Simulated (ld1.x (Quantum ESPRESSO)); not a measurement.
Pseudopotential generation, with input and output: Bi

Bismuth (Bi, Z = 83), core [Xe] 4f14 5d10, reference valence 6s1 6p4, valence charge 5. Level asked for: RRKJ potential, PBE, scalar-relativistic, made with ld1.x (Quantum ESPRESSO) 7.5.

## Outcome

| quantity | value |
| --- | --- |
| outcome | ended with an error |
| hardware | 1 CPU thread, shared host |

## Diagnosis

The generator stopped with the message “compute_phi: phi has nodes before r_c”. In words: the RRKJ expansion in Bessel functions gave a pseudo-wave with a node inside its radius.

## The input
```
 &input
   title='Bi', zed=83., rel=1, dft='PBE', iswitch=3,
   config='[Xe] 4f14 5d10 6s1 6p4 6d-2',
   nld=3, rlderiv=2.60, eminld=-3.0, emaxld=5.0, deld=0.02
 /
 &inputp
   pseudotype=2, tm=.false., rho0=0.02, lloc=-1, rcloc=1.35,
   nlcc=.true., new_core_ps=.true., rcore=1.10,
   file_pseudopw='Bi.UPF', file_wfcaegen='ae.wfc', file_wfcncgen='nc.wfc', file_beta='beta', file_chi='chi'
 /
3
6S  1  0   1.00   0.00  1.80  1.80  0.0
6P  2  1   4.00   0.00  2.40  2.40  0.0
6D  3  2  -2.00   0.20  2.35  2.35  0.0
 &test
   configts(1)='6s1 6p4'
 /
```

Launched with:
```bash
ld1.x < Bi.in > Bi.out
```

## The program's output
```
     Program LD1 v.7.5
     --------------------------- All-electron run ----------------------------

     Bi
     scalar relativistic calculation

     atomic number is 83.00
     dft =PBE   lsd =0 sic =0 latt =0  beta=0.20 tr2=1.0E-14
     Exchange-correlation= PBE
                           (   1   4   3   4   0   0   0)
     mesh =1283 r(mesh) = 100.09897 a.u. xmin = -7.00 dx = 0.01250
     1 Ry =  13.60569312 eV, c = 137.03599908

     n l     nl                  e(Ry)          e(Ha)          e(eV)
     1 0     1S 1( 2.00)     -6665.6386     -3332.8193    -90690.6332
     2 0     2S 1( 2.00)     -1197.7173      -598.8587    -16295.7740
     2 1     2P 1( 6.00)     -1024.2915      -512.1458    -13936.1959
     3 0     3S 1( 2.00)      -289.2141      -144.6071     -3934.9587
     3 1     3P 1( 6.00)      -239.6820      -119.8410     -3261.0402
     4 0     4S 1( 2.00)       -66.4851       -33.2426      -904.5763
     4 1     4P 1( 6.00)       -50.2608       -25.1304      -683.8324
     3 2     3D 1(10.00)      -190.0134       -95.0067     -2585.2636
     5 0     5S 1( 2.00)       -11.7265        -5.8632      -159.5472
     5 1     5P 1( 6.00)        -7.1736        -3.5868       -97.6017
     4 2     4D 1(10.00)       -31.7388       -15.8694      -431.8280
     4 3     4F 1(14.00)       -11.3453        -5.6726      -154.3601
     5 2     5D 1(10.00)        -2.1095        -1.0548       -28.7013
     6 0     6S 1( 1.00)        -1.1393        -0.5696       -15.5004
     6 1     6P 1( 4.00)        -0.3853        -0.1927        -5.2426

     final scf error:  7.8E-15 reached in  26 iterations

     Etot =  -43060.810449 Ry,  -21530.405225 Ha, -585872.172598 eV

     Ekin =   48863.517653 Ry,   24431.758827 Ha,  664822.026098 eV
     Encl = -107649.825795 Ry,  -53824.912898 Ha,-1464650.494512 eV
     Eh   =   16514.443530 Ry,    8257.221765 Ha,  224690.450762 eV
     Exc  =    -788.945837 Ry,    -394.472918 Ha,  -10734.154946 eV

     normalization and overlap integrals

     s(1S/1S) =  1.000000  <r> =   0.0158  <r2> =    0.0003  r(max) =   0.0096
     s(2S/2S) =  1.000000  <r> =   0.0665  <r2> =    0.0052  r(max) =   0.0561
     s(2P/2P) =  1.000000  <r> =   0.0605  <r2> =    0.0045  r(max) =   0.0471
     s(3S/3S) =  1.000000  <r> =   0.1716  <r2> =    0.0337  r(max) =   0.1582
     s(3P/3P) =  1.000000  <r> =   0.1737  <r2> =    0.0350  r(max) =   0.1582
     s(4S/4S) =  1.000000  <r> =   0.3770  <r2> =    0.1603  r(max) =   0.3565
     s(4P/4P) =  1.000000  <r> =   0.4026  <r2> =    0.1841  r(max) =   0.3748
     s(3D/3D) =  1.000000  <r> =   0.1575  <r2> =    0.0290  r(max) =   0.1295
     s(5S/5S) =  1.000000  <r> =   0.8308  <r2> =    0.7728  r(max) =   0.7739
     s(5P/5P) =  1.000000  <r> =   0.9476  <r2> =    1.0117  r(max) =   0.8553
     s(4D/4D) =  1.000000  <r> =   0.4225  <r2> =    0.2059  r(max) =   0.3795
     s(4F/4F) =  1.000000  <r> =   0.4410  <r2> =    0.2321  r(max) =   0.3434
     s(5D/5D) =  1.000000  <r> =   1.2290  <r2> =    1.7473  r(max) =   1.0316
     s(6S/6S) =  1.000000  <r> =   2.1466  <r2> =    5.2115  r(max) =   1.8564
     s(6P/6P) =  1.000000  <r> =   2.9627  <r2> =   10.1359  r(max) =   2.4137

     ------------------------ End of All-electron run ------------------------

     --------------------- Generating NC pseudopotential ---------------------

      Generating local potential from pseudized AE potential:
      Matching radius rcloc =   1.3500

      Local pseudo, rcloc= 1.358 Estimated cut-off energy=    13.64 Ry

      Computing core charge for nlcc:

       r > 1.11 : true rho core
      Core charge pseudized with two Bessel functions
      Integrated core pseudo-charge :  27.91

      Wfc   6S  rcut= 1.788  Estimated cut-off energy=       13.63 Ry
      Using 4 Bessel functions for this wfc, rho(0) = 0.020
      This function has    0 nodes for 0 < r <    1.788

      Wfc   6P  rcut= 2.414  Estimated cut-off energy=       29.79 Ry
     l=   1 Node at 0.56618148
      This function has    1 nodes for 0 < r <    2.414

 %%%%%%%%%%%%%%%%%%%%%%%%%%%%%%%%%%%%%%%%%%%%%%%%%%%%%%%%%%%%%%%%%%%%%%%%%%%%%%
     Error in routine compute_phi (1):
     phi has nodes before r_c
 %%%%%%%%%%%%%%%%%%%%%%%%%%%%%%%%%%%%%%%%%%%%%%%%%%%%%%%%%%%%%%%%%%%%%%%%%%%%%%

     stopping ...
```

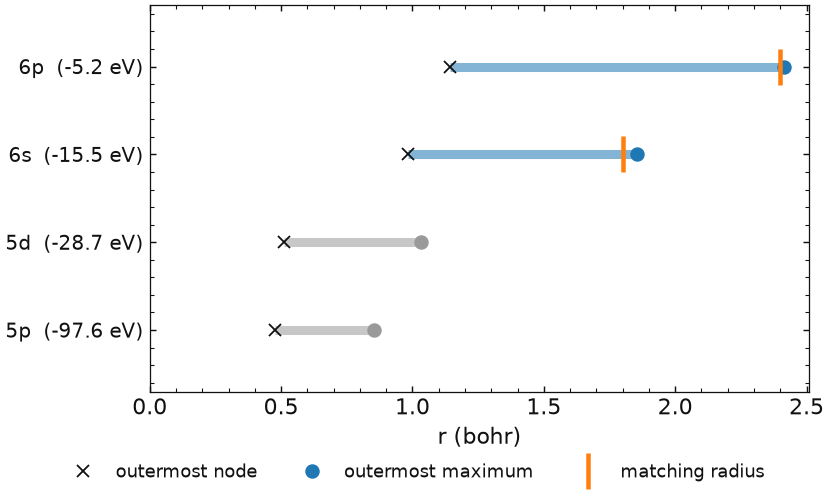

Fig. 1: Outer shells of the all-electron reference atom: each bar runs from the outermost node (or the nucleus) to the outermost maximum of u(r); the tick is the radius chosen for the pseudo-wave. Shells without a tick have no pseudo-wave of their own. Levels, nodes and maxima are from ld1.x, scalar-relativistic.

- Radii against the shells: 6s: 1.80 bohr, between node and maximum; 6p: 2.40 bohr, between node and maximum.

The calculation behind this lasted 0.13 s of wall time on one thread (processor not recorded).
